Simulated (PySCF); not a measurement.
AsBrF₃ (charge −1): geometry relaxation

AsBrF₃, charge −1, computed with PBE0-D3(BJ)/def2-SVPD geometry optimisation, gas phase (PySCF 2.14.0).

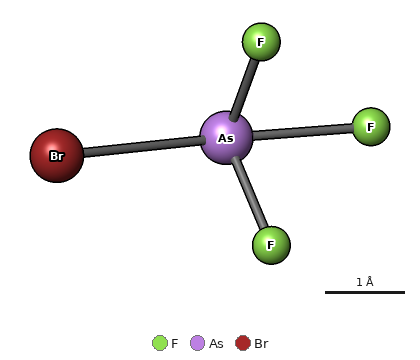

Fig. 1: The starting structure (ball-and-stick view, seen at a tilt).

**Input**
```
{"job": {"xc": "PBE0", "basis": "def2-SVPD", "d3": "d3bj", "grid": 2, "kind": "geom", "shake": 0.01}, "charge": -1, "multiplicity": 1, "parts": [{"atoms": "0-3", "charge": 0, "multiplicity": 1}, {"atoms": "4-4", "charge": -1, "multiplicity": 1}]}
F      0.139379     1.534677     0.166678
As    -0.366053     0.172785    -0.793194
F      1.006399    -0.845995    -0.504309
F     -0.939797    -0.519319     0.915545
Br     0.979291     1.199233    -2.704110
```

The first line tells a small driver script what to run in PySCF; the rest is the geometry in Å.

Launched with:
```bash
OMP_NUM_THREADS=1 python <driver script> task.json out
```

**The program's output**
```
step   0  E = -5108.10869645  max force = 0.026012
step   1  E = -5108.11485852  max force = 0.006957
step   2  E = -5108.11530896  max force = 0.008372
step   3  E = -5108.11565374  max force = 0.002621
step   4  E = -5108.11571819  max force = 0.000763
step   5  E = -5108.11574865  max force = 0.000644
step   6  E = -5108.11575125  max force = 0.000507
step   7  E = -5108.11575210  max force = 0.000216
optimisation converged
```

**Trajectory as extended XYZ (Å, eV, eV/Å), 8 frames, from step=0 to step=7**
```
5
Properties=species:S:1:pos:R:3:forces:R:3 step=0 energy=-138998.71757
F     0.1394    1.5347    0.1667    0.2296   0.7222   0.1574
As   -0.3660    0.1728   -0.7932   -0.9892  -0.5870   1.3376
F     1.0064   -0.8460   -0.5043    0.8086  -0.5177  -0.1292
F    -0.9398   -0.5193    0.9155   -0.2678   0.1261  -0.7800
Br    0.9793    1.1992   -2.7041    0.2188   0.2563  -0.5858
5
Properties=species:S:1:pos:R:3:forces:R:3 step=1 energy=-138998.88525
F     0.1893    1.5654    0.2198   -0.0906  -0.2569  -0.0531
As   -0.3518    0.1591   -0.7229    0.3578  -0.0178   0.1581
F     1.0845   -0.8657   -0.4632   -0.3220   0.2003   0.0304
F    -1.0714   -0.5412    0.8165   -0.0466  -0.0512   0.1454
Br    0.9686    1.2237   -2.7695    0.1015   0.1256  -0.2808
5
Properties=species:S:1:pos:R:3:forces:R:3 step=2 energy=-138998.89751
F     0.1790    1.5403    0.2422    0.0117  -0.0271  -0.1452
As   -0.3489    0.1608   -0.7311    0.1826  -0.0996   0.4305
F     1.0666   -0.8644   -0.4414   -0.0781   0.1159  -0.1139
F    -1.0579   -0.5397    0.8240   -0.1436  -0.0369  -0.0797
Br    0.9805    1.2444   -2.8131    0.0274   0.0477  -0.0918
5
Properties=species:S:1:pos:R:3:forces:R:3 step=3 energy=-138998.90689
F     0.1954    1.5364    0.2397    0.0178   0.0169   0.0475
As   -0.3433    0.1551   -0.7095   -0.0866  -0.0373   0.0825
F     1.0767   -0.8497   -0.4447    0.0521  -0.0413   0.0394
F    -1.0873   -0.5589    0.8302    0.0409   0.0514  -0.1348
Br    0.9778    1.2584   -2.8351   -0.0242   0.0103  -0.0347
5
Properties=species:S:1:pos:R:3:forces:R:3 step=4 energy=-138998.90864
F     0.1996    1.5325    0.2475    0.0108   0.0134   0.0364
As   -0.3413    0.1547   -0.7065   -0.0352  -0.0059   0.0053
F     1.0801   -0.8489   -0.4386    0.0384  -0.0298   0.0220
F    -1.0894   -0.5615    0.8209    0.0020   0.0139  -0.0392
Br    0.9701    1.2646   -2.8426   -0.0161   0.0084  -0.0245
5
Properties=species:S:1:pos:R:3:forces:R:3 step=5 energy=-138998.90947
F     0.2051    1.5250    0.2617    0.0027   0.0020   0.0042
As   -0.3373    0.1541   -0.7032    0.0244   0.0229  -0.0331
F     1.0877   -0.8473   -0.4342   -0.0002  -0.0088   0.0072
F    -1.0948   -0.5666    0.8112   -0.0150  -0.0192   0.0217
Br    0.9585    1.2763   -2.8549   -0.0120   0.0032   0.0000
5
Properties=species:S:1:pos:R:3:forces:R:3 step=6 energy=-138998.90954
F     0.2081    1.5236    0.2651   -0.0037  -0.0071   0.0049
As   -0.3355    0.1548   -0.7026    0.0261   0.0098  -0.0209
F     1.0890   -0.8477   -0.4324   -0.0017   0.0031  -0.0082
F    -1.0951   -0.5730    0.8082   -0.0121  -0.0043   0.0174
Br    0.9527    1.2837   -2.8576   -0.0086  -0.0015   0.0068
5
Properties=species:S:1:pos:R:3:forces:R:3 step=7 energy=-138998.90957
F     0.2093    1.5195    0.2715    0.0000  -0.0048  -0.0037
As   -0.3333    0.1549   -0.7027    0.0111   0.0014  -0.0012
F     1.0926   -0.8470   -0.4362   -0.0080   0.0062  -0.0066
F    -1.0954   -0.5779    0.8063    0.0012  -0.0026   0.0015
Br    0.9460    1.2918   -2.8583   -0.0043  -0.0002   0.0099
```

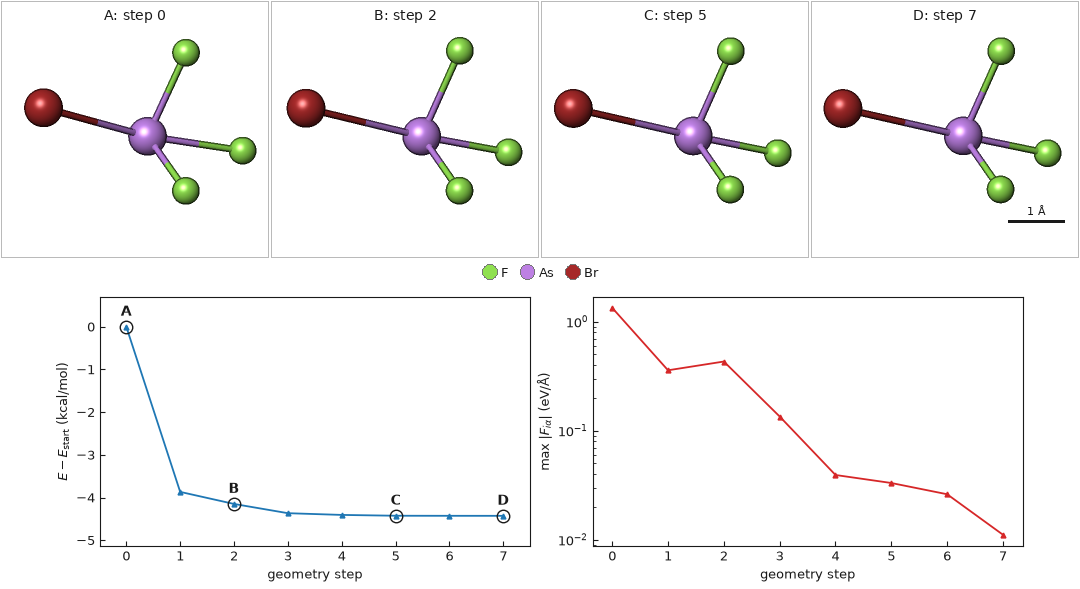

Fig. 2: Frames of the relaxation (ball-and-stick view, seen at a tilt) above the curves, on which the letters mark them (steps are counted from 0).

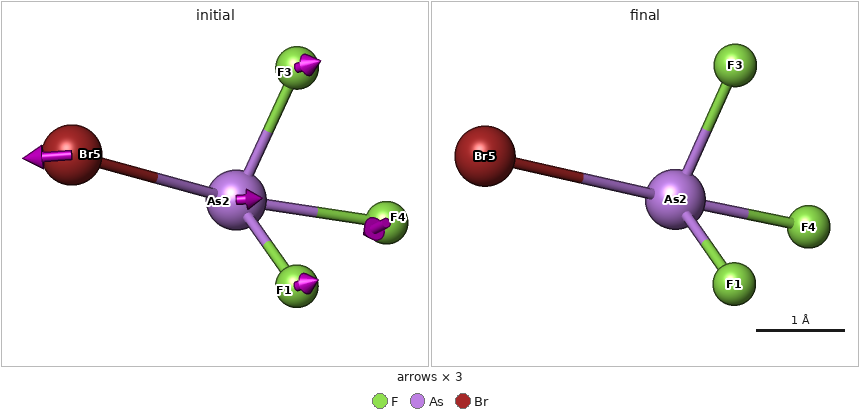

Fig. 3: Before (left) and after (right) the relaxation, at one scale (ball-and-stick view, seen at a tilt). The pink arrows give the displacements, magnified 3 times. Over 7 geometry steps the energy falls by 4.43 kcal/mol. Largest force component: 1.3 eV/Å at the start, 0.011 eV/Å at the end. Br5 moves most after the best rigid fit: 0.19 Å. By element the largest moves are Br 0.19 Å, F 0.17 Å, As 0.11 Å. Among the contacts that change: As2–Br5 2.552 → 2.752 Å, As2–F4 1.931 → 1.842 Å, As2–F3 1.733 → 1.763 Å, F1–As2 1.741 → 1.762 Å. Among the angles that change: F4–As2–Br5 164.4° → 176.3°, F1–As2–F4 83.0° → 89.0°. (Atoms are counted from 1 in the order of the input.)

**Results in brief**

```tsv
quantity	value
outcome	converged
total energy	−5108.115752 hartree
point group	Cs
hardware	1 CPU thread, shared host
wall time	2.4 min
peak memory	0.62 GiB
```

Hardware used: one thread of Arm Neoverse N1. The machine was shared with other jobs.
